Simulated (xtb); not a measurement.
# C3H7GeN (SMILES C1=[CH][GeH2][NH]C1): GFN2-xTB

Aim: the vertical singlet–triplet gap of C3H7GeN at GFN2-xTB, from 2 runs. 

The calculation is run with xtb 6.7.1.

13 further runs of the same task are left out: 13 set aside as unsound or not needed.

### Step 1. The system as given

The species is C3H7GeN (12 atoms), meant as a singlet with charge 0. SMILES: `C1=[CH][GeH2][NH]C1`. The shape comes from GFN2-xTB, which is rough for such elements, and wasn't checked as a minimum. This is one conformer, not always the lowest.

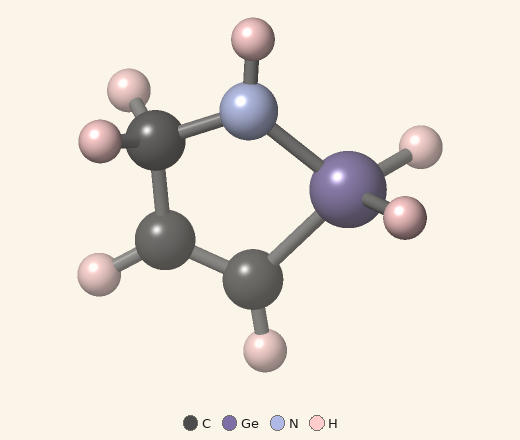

Viewed from a chosen angle; carbon dark grey, germanium purple, nitrogen light blue, hydrogen pink.

### Step 2. Energy and forces at GFN2-xTB

.CHRG

```
0
```

.UHF

```
0
```

struc.tmol

```
$coord
     -2.392733424479      0.431159912595     -0.585172591752  c
     -1.914481536858      0.219340511285      1.868050965976  c
      1.665283352804     -0.392458321562      2.360362415964  ge
      2.100468382044      0.059658653754     -1.000364318593  n
     -0.248404499082      0.192166249613     -2.410232288393  c
     -4.249105883005      0.759462032226     -1.374171043305  h
     -3.373009954367      0.355419689520      3.281377134584  h
      3.221699583568      1.531830893883      3.776485379236  h
      2.401161602994     -2.969080995228      3.398691332401  h
      3.576382279899     -0.537494801627     -2.039127872039  h
     -0.556240884784     -1.485324733956     -3.596602349433  h
     -0.231000121474      1.835320909498     -3.679296764646  h
$end
```

On the command line:

```sh
$ xtb struc.tmol --grad -P 1 | tee run.log
```

What it wrote:

```text
* xtb version 6.7.1
[...]
          :  # basis functions                  33          :
[...]
          :  # electrons                        28          :
[...]
          :  Hamiltonian                  GFN2-xTB          :
[...]
          :  net charge                          0          :
          :  unpaired electrons                  0          :
[...]
   *** convergence criteria satisfied after 12 iterations ***
[...]
         ::                     SUMMARY                     ::
         :::::::::::::::::::::::::::::::::::::::::::::::::::::
         :: total energy             -14.793565237498 Eh    ::
         :: gradient norm              0.000591822117 Eh/a0 ::
         :: HOMO-LUMO gap              3.733896244429 eV    ::
         ::.................................................::
         :: SCC energy               -14.986116279670 Eh    ::
         :: -> isotropic ES            0.007976621674 Eh    ::
         :: -> anisotropic ES          0.003917240216 Eh    ::
         :: -> anisotropic XC          0.009602369484 Eh    ::
         :: -> dispersion             -0.007675854036 Eh    ::
         :: repulsion energy           0.192551042172 Eh    ::
         :: add. restraining           0.000000000000 Eh    ::
         :: total charge               0.000000000000 e     ::
         :::::::::::::::::::::::::::::::::::::::::::::::::::::
[...]
        14        2.0000           -0.3561503              -9.6913 (HOMO)
        15                         -0.2189321              -5.9574 (LUMO)
[...]
     #   Z          covCN         q      C6AA      α(0)
     1   6 c        3.029    -0.029    28.684     8.785
     2   6 c        2.809    -0.085    30.121     8.992
     3  32 ge       3.832     0.164   168.280    23.281
     4   7 n        2.608    -0.291    27.516     7.791
     5   6 c        3.841     0.022    20.176     6.390
     6   1 h        0.925     0.029     2.598     2.520
     7   1 h        0.926     0.033     2.547     2.496
     8   1 h        0.936    -0.015     3.324     2.851
     9   1 h        0.933    -0.022     3.466     2.911
    10   1 h        0.860     0.135     1.509     1.924
    11   1 h        0.923     0.025     2.654     2.548
    12   1 h        0.923     0.034     2.537     2.491
[...]
     #   Z sym  total        # sym  WBO       # sym  WBO       # sym  WBO
 ---------------------------------------------------------------------------
     1   6 c    3.990 --     2 c    1.916     5 c    1.036     6 h    0.964
     2   6 c    3.983 --     1 c    1.916     7 h    0.965     3 ge   0.898
     3  32 ge   3.698 --     4 n    1.094     2 c    0.898     8 h    0.823
                             9 h    0.816
     4   7 n    3.245 --     3 ge   1.094     5 c    1.021    10 h    0.957
     5   6 c    3.988 --     1 c    1.036     4 n    1.021    12 h    0.956
                            11 h    0.955
     6   1 h    0.999 --     1 c    0.964
     7   1 h    0.999 --     2 c    0.965
     8   1 h    1.000 --     3 ge   0.823
     9   1 h    1.000 --     3 ge   0.816
    10   1 h    0.982 --     4 n    0.957
    11   1 h    0.999 --     5 c    0.955
[...]
molecular dipole:
                 x           y           z       tot (Debye)
 q only:        0.013      -0.081      -0.069
   full:       -0.187      -0.188      -0.452       1.332
molecular quadrupole (traceless):
[...]
          | TOTAL ENERGY              -14.793565237498 Eh   |
          | GRADIENT NORM               0.000591822117 Eh/α |
          | HOMO-LUMO GAP               3.733896244429 eV   |
           -------------------------------------------------
[...]
```

Standard error:

```text
normal termination of xtb
```

Run time: 0.033 s. Hardware: 1 thread of Intel Xeon 6975P-C (Granite Rapids), shared host.

### Step 3. The triplet, same level

struc.xyz

```xyz
12

C     -1.26618000     0.22816000    -0.30966000
C     -1.01310000     0.11607000     0.98853000
Ge     0.88123000    -0.20768000     1.24905000
N      1.11152000     0.03157000    -0.52937000
C     -0.13145000     0.10169000    -1.27544000
H     -2.24853000     0.40189000    -0.72718000
H     -1.78492000     0.18808000     1.73643000
H      1.70485000     0.81061000     1.99843000
H      1.27064000    -1.57117000     1.79851000
H      1.89254000    -0.28443000    -1.07906000
H     -0.29435000    -0.78600000    -1.90324000
H     -0.12224000     0.97121000    -1.94700000
```

On the command line:

```sh
$ xtb struc.xyz --chrg 0 -u 2 --json --grad > xtb.out 2> xtb.err
```

What it wrote, shortened:

```text
* xtb version 6.7.1
[...]
          :  # basis functions                  33          :
[...]
          :  # electrons                        28          :
[...]
          :  Hamiltonian                  GFN2-xTB          :
[...]
          :  net charge                          0          :
          :  unpaired electrons                  2          :
[...]
   *** convergence criteria satisfied after 15 iterations ***
[...]
         ::                     SUMMARY                     ::
         :::::::::::::::::::::::::::::::::::::::::::::::::::::
         :: total energy             -14.621893874071 Eh    ::
         :: gradient norm              0.238833941700 Eh/a0 ::
         :: HOMO-LUMO gap              1.413514378285 eV    ::
         ::.................................................::
         :: SCC energy               -14.814444916248 Eh    ::
         :: -> isotropic ES            0.008463397815 Eh    ::
         :: -> anisotropic ES          0.004414568784 Eh    ::
         :: -> anisotropic XC          0.006964085786 Eh    ::
         :: -> dispersion             -0.007597109054 Eh    ::
         :: repulsion energy           0.192551042177 Eh    ::
         :: add. restraining           0.000000000000 Eh    ::
         :: total charge               0.000000000000 e     ::
         :::::::::::::::::::::::::::::::::::::::::::::::::::::
[...]
        15        1.0000           -0.1899469              -5.1687 (HOMO)
        16                         -0.1380012              -3.7552 (LUMO)
[...]
molecular dipole:
                 x           y           z       tot (Debye)
 q only:        0.561      -0.166      -0.185
   full:        0.699      -0.282      -0.691       2.600
molecular quadrupole (traceless):
[...]
          | TOTAL ENERGY              -14.621893874071 Eh   |
          | GRADIENT NORM               0.238833941700 Eh/α |
          | HOMO-LUMO GAP               1.413514378285 eV   |
           -------------------------------------------------
[...]
```

Standard error:

```text
normal termination of xtb
```

Run time: 0.033 s. Hardware: 1 thread of Intel Xeon 6975P-C (Granite Rapids), shared host.

### Step 4. Summary of results

At GFN2-xTB:

| quantity | value |
| --- | --- |
| singlet: total energy | -14.79357 Eh |
| singlet: dipole moment | 1.33 D |
| singlet: HOMO energy | -9.69 eV |
| singlet: LUMO energy | -5.96 eV |
| singlet: HOMO–LUMO gap | 3.73 eV |
| singlet: dispersion energy | -20.15 kJ/mol |
| singlet: largest force on an atom | 0.015 eV/Å |
| singlet: mean polarisability (D4 model) | 73.0 bohr³ |
| triplet: total energy | -14.62189 Eh |
| triplet: dipole moment | 2.60 D |
| triplet: HOMO energy (partly filled) | -5.17 eV |
| triplet: LUMO energy | -3.76 eV |
| triplet: dispersion energy | -19.95 kJ/mol |
| triplet: largest force on an atom | 8.595 eV/Å |
| triplet: mean polarisability (D4 model) | 72.8 bohr³ |
| vertical energy of the triplet above the singlet | 4.671 eV |

**Reading.** The method runs without spin polarisation, so open shells lack the exchange term that lowers high spin: such gaps come out too high and can have the wrong sign. At this shape the triplet lies 4.67 eV (108 kcal/mol) above the singlet. Mulliken charges (singlet) run from -0.29 on N4 to +0.16 on Ge3.
